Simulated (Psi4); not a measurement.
# HfCl4 (charge +1): single-point calculation

HfCl4, charge +1, multiplicity 2, computed with CAM-B3LYP/def2-SVP, UKS, core potentials def2 (Psi4 1.11).

The geometry is that of the parent species in another charge or spin state. The geometry comes from this level: PBE0-D4/def2-TZVP.

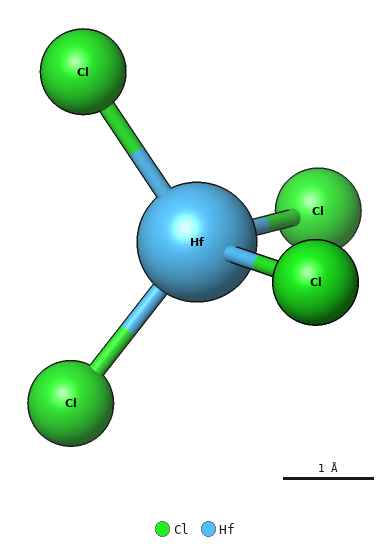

*The input geometry (ball-and-stick view, seen at a tilt). Sticks mark near contacts.*

Bond lengths as drawn: Cl–Hf 2.32 Å.

## Input file (cl4hf.json)
```
{
  "schema_name": "qcschema_input",
  "schema_version": 1,
  "molecule": {
    "schema_name": "qcschema_molecule",
    "schema_version": 2,
    "symbols": ["Cl", "Hf", "Cl", "Cl", "Cl"],
    "geometry": [-0.09433513, -0.41294295, 4.35969266, 0.00022677, -5.669e-05, 5.669e-05, 2.84641887, -2.87570963, -1.67815239, -3.99146062, -0.77786796, -1.62658176, 1.23915011, 4.06657724, -1.0550152],
    "molecular_charge": 1,
    "molecular_multiplicity": 2,
    "fix_symmetry": "c1",
    "fix_com": true,
    "fix_orientation": true
  },
  "driver": "energy",
  "model": {
    "method": "cam-b3lyp",
    "basis": "def2-SVP"
  },
  "keywords": {
    "reference": "uks",
    "puream": true,
    "e_convergence": 1e-09,
    "d_convergence": 1e-08,
    "scf_type": "pk",
    "dft_radial_points": 99,
    "dft_spherical_points": 590,
    "maxiter": 100
  }
}
```

Run on 1 thread of Intel Xeon (Granite Rapids), 32 GiB of memory available, shared host.

Command:
```bash
psi4 --qcschema cl4hf.json -n 1 --memory 2200MB
```

## What the program printed
```
Psi4 1.11 release

   => Loading Basis Set <=

    Name: DEF2-SVP
    Role: ORBITAL
    Keyword: BASIS

    !!!  WARNING: ECP capability is in beta. Please check occupations closely.  !!!

         ---------------------------------------------------------
                                   SCF
                              UKS Reference
                        1 Threads,   2098 MiB Core
         ---------------------------------------------------------

  ==> Geometry <==

    Molecular point group: c1
    Full point group: C1

    Geometry (in Bohr), charge = 1, multiplicity = 2:

       Center              X                  Y                   Z               Mass
    ------------   -----------------  -----------------  -----------------  -----------------
         CL          -0.094335130000    -0.412942950000     4.359692660000    34.968852682000
         HF           0.000226770000    -0.000056690000     0.000056690000   179.946557000000
         CL           2.846418870000    -2.875709630000    -1.678152390000    34.968852682000
         CL          -3.991460620000    -0.777867960000    -1.626581760000    34.968852682000
         CL           1.239150110000     4.066577240000    -1.055015200000    34.968852682000

  Running in c1 symmetry.

  Rotational constants: A =      0.03365  B =      0.03365  C =      0.03365 [cm^-1]
  Rotational constants: A =   1008.84222  B =   1008.77695  C =   1008.66601 [MHz]
  Nuclear repulsion =  428.719924223727617

  Charge       = 1
  Multiplicity = 2
  Electrons    = 79
  Nalpha       = 40
  Nbeta        = 39

  ==> Algorithm <==

  SCF Algorithm Type is PK.
  DIIS enabled.
  MOM disabled.
  Fractional occupation disabled.
  Guess Type is SAD.
  Energy threshold   = 1.00e-09
  Density threshold  = 1.00e-08
  Integral threshold = 1.00e-12

  ==> Primary Basis <==

  Basis Set: DEF2-SVP
    Blend: DEF2-SVP
    Number of shells: 44
    Number of basis functions: 104
    Number of Cartesian functions: 113
    Spherical Harmonics?: true
    Max angular momentum: 3

  Core potential: DEF2-SVP
    Number of shells: 4
    Number of ECP primitives: 10
    Number of ECP core electrons: 60
    Max angular momentum: 3

  ==> DFT Potential <==

   => LibXC <=

    Version 7.1.2

   => Composite Functional: CAM-B3LYP <=

    CAM-B3LYP Hyb-GGA Exchange-Correlation Functional

    Deriv               =              1
    GGA                 =           TRUE
    Meta                =          FALSE

    Exchange Hybrid     =           TRUE
    MP2 Hybrid          =          FALSE

   => Exchange Functionals <=

    0.3500         Becke 88 [omega = 0.3300]
    0.4600   Short-range recipe for B88 functional - erf [omega = 0.3300]

   => Exact (HF) Exchange <=

    0.4600            HF,LR [omega = 0.3300]
    0.1900               HF

   => Correlation Functionals <=

    0.1900   Vosko, Wilk & Nusair (VWN5)
    0.8100   Lee, Yang & Parr

   => LibXC Density Thresholds  <==

    XC_HYB_GGA_XC_CAM_B3LYP:  1.00E-14

   => Molecular Quadrature <=

    Radial Scheme          =       TREUTLER
    Pruning Scheme         =           NONE
    Nuclear Scheme         =       TREUTLER

    Blocking Scheme        =         OCTREE
    BS radius alpha        =              1
    Pruning alpha          =              1
    Radial Points          =             99
    Spherical Points       =            590
    Total Points           =         278606
    Total Blocks           =           2230
    Max Points             =            256
    Max Functions          =             92
    Weights Tolerance      =       1.00E-15

  ==> Integral Setup <==

  Using in-core PK algorithm.
   Calculation information:
      Number of atoms:                   5
      Number of AO shells:              44
      Number of primitives:             91
      Number of atomic orbitals:       113
      Number of basis functions:       104

      Integral cutoff                 1.00e-12
      Number of threads:                 1

  Performing in-core PK
  Using 44725590 doubles for integral storage.
  We computed 347504 shell quartets total.
  Whereas there are 490545 unique shell quartets.

  Computing range-separated integrals for PK
  We computed 347504 wK shell quartets total.
  Whereas there are 490545 wK unique shell quartets.

  ==> DiskJK: Disk-Based J/K Matrices <==

    J tasked:                  Yes
    K tasked:                  Yes
    wK tasked:                 Yes
    Omega:               3.300E-01
    Memory [MiB]:             1046
    Schwarz Cutoff:          1E-12

  Cached 100.0% of DFT collocation blocks in 0.515 [GiB].

  Minimum eigenvalue in the overlap matrix is 9.2711722233E-03.
  Reciprocal condition number of the overlap matrix is 2.3937337686E-03.
    Using symmetric orthogonalization.

  ==> Pre-Iterations <==

  SCF Guess: Superposition of Atomic Densities via on-the-fly atomic UHF (no occupation information).

   -------------------------
    Irrep   Nso     Nmo
   -------------------------
     A        104     104
   -------------------------
    Total     104     104
   -------------------------

  ==> Iterations <==

                        Total Energy        Delta E     RMS |[F,P]|

   @UKS iter SAD: -1888.06496379396344   -1.88806e+03   0.00000e+00
   @UKS iter   1: -1888.02925690926122    3.57069e-02   3.66717e-03 DIIS/ADIIS
   @UKS iter   2: -1887.84864026888181    1.80617e-01   6.93386e-03 DIIS/ADIIS
   @UKS iter   3: -1888.13183366705516   -2.83193e-01   3.90390e-04 DIIS/ADIIS
   @UKS iter   4: -1888.13275843868905   -9.24772e-04   1.98088e-04 DIIS/ADIIS
   @UKS iter   5: -1888.13304423682575   -2.85798e-04   9.45580e-05 DIIS
   @UKS iter   6: -1888.13313325643276   -8.90196e-05   3.47449e-05 DIIS
   @UKS iter   7: -1888.13316556838549   -3.23120e-05   2.47100e-05 DIIS
   @UKS iter   8: -1888.13317825968397   -1.26913e-05   1.49551e-05 DIIS
   @UKS iter   9: -1888.13319495896371   -1.66993e-05   1.62500e-05 DIIS
[... 81 lines of further cycles ...]
   @UKS iter  91: -1888.13321533009344   -5.92058e-09   3.34376e-07 DIIS
   @UKS iter  92: -1888.13321533003386    5.95719e-11   3.26393e-07 DIIS
   @UKS iter  93: -1888.13321532604300    3.99086e-09   9.20662e-08 DIIS
   @UKS iter  94: -1888.13321532789678   -1.85378e-09   2.56518e-08 DIIS
   @UKS iter  95: -1888.13321532915188   -1.25510e-09   4.77625e-08 DIIS
   @UKS iter  96: -1888.13321533226303   -3.11115e-09   1.97872e-08 DIIS
   @UKS iter  97: -1888.13321533369844   -1.43541e-09   1.66498e-08 DIIS
   @UKS iter  98: -1888.13321533378348   -8.50378e-11   1.00965e-08 DIIS
   @UKS iter  99: -1888.13321533381941   -3.59250e-11   1.38232e-08 DIIS
   @UKS iter 100: -1888.13321533387852   -5.91172e-11   3.76346e-09 DIIS
  Energy and wave function converged.

  ==> Post-Iterations <==

   Electrons on quadrature grid:
      Nalpha   =   39.9999995464 ; deviation = -4.536e-07
      Nbeta    =   38.9999995606 ; deviation = -4.394e-07
      Ntotal   =   78.9999991070 ; deviation = -8.930e-07

   @Spin Contamination Metric:   1.617871963E-02
   @S^2 Expected:                7.500000000E-01
   @S^2 Observed:                7.661787196E-01
   @S   Expected:                5.000000000E-01
   @S   Observed:                5.000000000E-01

    Orbital Energies [Eh]
    ---------------------

    Alpha Occupied:

       1A   -101.834692     2A   -101.834670     3A   -101.791869
       4A   -101.791652     5A     -9.789241     6A     -9.789228
       7A     -9.746761     8A     -9.746544     9A     -7.558766
      10A     -7.558742    11A     -7.551838    12A     -7.551826
      13A     -7.549045    14A     -7.549036    15A     -7.512225
      16A     -7.511986    17A     -7.510770    18A     -7.510565
      19A     -7.508066    20A     -7.507853    21A     -2.842703
      22A     -1.680480    23A     -1.678722    24A     -1.677224
      25A     -1.145464    26A     -1.136751    27A     -1.101745
      28A     -1.095460    29A     -0.692411    30A     -0.677761
      31A     -0.677646    32A     -0.654539    33A     -0.654334
      34A     -0.652389    35A     -0.651522    36A     -0.631035
      37A     -0.619088    38A     -0.613716    39A     -0.607956
      40A     -0.591948

    Alpha Virtual:

      41A     -0.234208    42A     -0.231949    43A     -0.201249
      44A     -0.199494    45A     -0.199124    46A     -0.156563
      47A     -0.081477    48A     -0.079104    49A     -0.075656
      50A     -0.016351    51A      0.029543    52A      0.029580
      53A      0.030350    54A      0.065098    55A      0.066407
      56A      0.313718    57A      0.317467    58A      0.321263
      59A      0.357083    60A      0.368785    61A      0.377082
      62A      0.409268    63A      0.458005    64A      0.464843
      65A      0.471434    66A      0.493121    67A      0.506016
      68A      0.518130    69A      0.554897    70A      0.585268
      71A      0.590997    72A      0.598359    73A      0.610201
      74A      0.617581    75A      0.623390    76A      0.634130
      77A      0.638358    78A      0.645131    79A      0.652233
      80A      0.701836    81A      0.703856    82A      0.704976
      83A      0.719247    84A      0.736621    85A      0.748044
      86A      0.843482    87A      0.844658    88A      0.853204
      89A      0.945748    90A      0.945930    91A      0.954096
      92A      0.962080    93A      0.966536    94A      0.966679
      95A      0.976586    96A      1.000948    97A      1.001494
      98A      1.103802    99A      1.252236   100A      1.262031
     101A      1.272566   102A      1.433760   103A     70.811137
     104A    705.309951

    Beta Occupied:

       1A   -101.831815     2A   -101.831794     3A   -101.790636
       4A   -101.790427     5A     -9.786461     6A     -9.786443
       7A     -9.745574     8A     -9.745365     9A     -7.550096
      10A     -7.550085    11A     -7.549713    12A     -7.549689
      13A     -7.547324    14A     -7.547315    15A     -7.510012
      16A     -7.509812    17A     -7.508377    18A     -7.508165
      19A     -7.507320    20A     -7.507113    21A     -2.844645
      22A     -1.683682    23A     -1.681527    24A     -1.678908
      25A     -1.125354    26A     -1.113930    27A     -1.091448
      28A     -1.086380    29A     -0.686885    30A     -0.669331
      31A     -0.650748    32A     -0.650432    33A     -0.645498
      34A     -0.626279    35A     -0.626056    36A     -0.600618
      37A     -0.593786    38A     -0.588631    39A     -0.580859

    Beta Virtual:

      40A     -0.475553    41A     -0.231366    42A     -0.230786
      43A     -0.199293    44A     -0.197856    45A     -0.197808
      46A     -0.155679    47A     -0.078819    48A     -0.076851
      49A     -0.074893    50A     -0.014863    51A      0.030797
      52A      0.031348    53A      0.031712    54A      0.067941
      55A      0.068070    56A      0.318571    57A      0.319818
      58A      0.321427    59A      0.369163    60A      0.371815
      61A      0.377775    62A      0.414590    63A      0.462248
      64A      0.469977    65A      0.475098    66A      0.504461
      67A      0.512202    68A      0.523188    69A      0.558966
      70A      0.609662    71A      0.613242    72A      0.619837
      73A      0.626466    74A      0.631312    75A      0.635930
      76A      0.643352    77A      0.645901    78A      0.658141
      79A      0.658212    80A      0.710185    81A      0.713191
      82A      0.713194    83A      0.737231    84A      0.743524
      85A      0.750468    86A      0.850497    87A      0.852183
      88A      0.855721    89A      0.953421    90A      0.955270
      91A      0.955532    92A      0.967996    93A      0.968256
      94A      0.969567    95A      0.977140    96A      1.007435
      97A      1.008058    98A      1.104437    99A      1.256874
     100A      1.265227   101A      1.274312   102A      1.436958
     103A     70.816022   104A    705.333337

    Final Occupation by Irrep:
              A
    DOCC [    39 ]
    SOCC [     1 ]
    NA   [    40 ]
    NB   [    39 ]

  @UKS Final Energy: -1888.13321533387852

   => Energetics <=

    Nuclear Repulsion Energy =            428.7199242237276167
    One-Electron Energy =               -3458.6127938138392892
    Two-Electron Energy =                1232.1971435329965061
    DFT Exchange-Correlation Energy =     -90.4374892767633014
    Empirical Dispersion Energy =           0.0000000000000000
    VV10 Nonlocal Energy =                  0.0000000000000000
    Total Energy =                      -1888.1332153338785247

  UHF NO Occupations:
  HONO-2 :   38  A 1.9986190
  HONO-1 :   39  A 1.9947316
  HONO-0 :   40  A 1.0000000
  LUNO+0 :   41  A 0.0052684
  LUNO+1 :   42  A 0.0013810
  LUNO+2 :   43  A 0.0010026
  LUNO+3 :   44  A 0.0001447

Computation Completed

Properties will be evaluated at   0.000000,   0.000000,   0.000000 [a0]

Properties computed using the SCF density matrix

 Multipole Moments:

 ------------------------------------------------------------------------------------
     Multipole            Electronic (a.u.)      Nuclear  (a.u.)        Total (a.u.)
 ------------------------------------------------------------------------------------

 L = 1.  Multiply by 2.5417464519 to convert [e a0] to [Debye]
 Dipole X            :          0.4564927           -0.0011338            0.4553588
 Dipole Y            :          0.1324362            0.0002836            0.1327198
 Dipole Z            :         -0.3065277           -0.0002834           -0.3068111
 Magnitude           :                                                    0.5648887

 ------------------------------------------------------------------------------------

	total time  =         92 seconds =       1.53 minutes

    Psi4 run time: 0:01:31.13
```

## Key numbers

| quantity | value |
| --- | --- |
| outcome | converged |
| total energy | −1888.133215 hartree |
| basis functions | 104 |
| ⟨S²⟩ | 0.766 |
| wall time | 92 s |
| peak memory | 1.1 GiB |
